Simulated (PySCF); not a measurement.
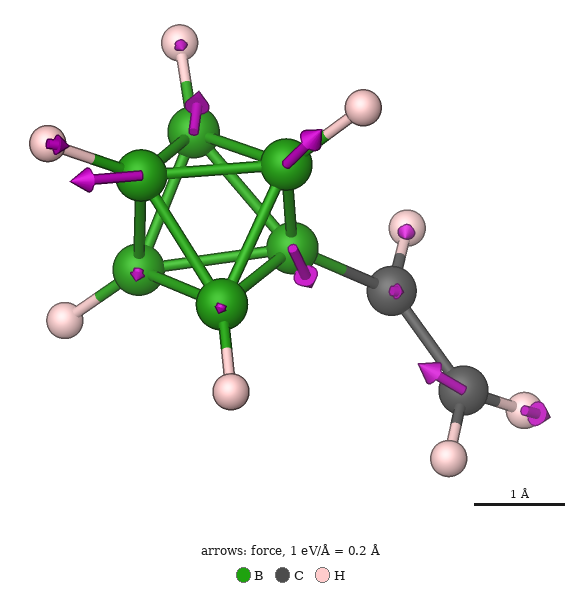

Starting geometry of C₂H₈B₆ (charge −2) with the computed forces as purple arrows. A ball-and-stick model, seen from a free direction.

The start comes from GFN2-xTB. Its atoms were then displaced at random by about 0.03 Å.

Method: PBE0-D3(BJ)/def2-SVP geometry optimisation, gas phase in PySCF 2.14.0, density-fitted response routines. 

> Is this structure relaxed? If not, where do the atoms go?

It isn't relaxed: the largest force vector, on a B atom, is 4.56 eV/Å. The final displacements follow the starting forces only in part (cosine between the two patterns 0.59). Over 11 geometry steps the energy falls by 0.687 eV. The atom that moves furthest after the best rigid fit is a B atom (0.12 Å). Largest moves by element: B 0.12 Å, H 0.08 Å, C 0.05 Å. Among the contacts that change: B–B 1.582 → 1.735 Å, B–B 1.618 → 1.731 Å, B–B 1.635 → 1.745 Å, B–H 1.321 → 1.232 Å. Among the angles between lasting bonds that change: B–B–H 126.1° → 135.3°, B–B–H 144.0° → 135.0°, B–B–B 84.0° → 90.0°.

Limits of the set-up: the basis has no diffuse functions, which an anion needs.

Timing: the PBE0-D3(BJ)/def2-SVP geometry optimisation behind this (16 atoms in its input) needed 1.9 min on one thread of Arm Neoverse V1, with a peak memory of 0.61 GiB. The host was shared with other jobs.
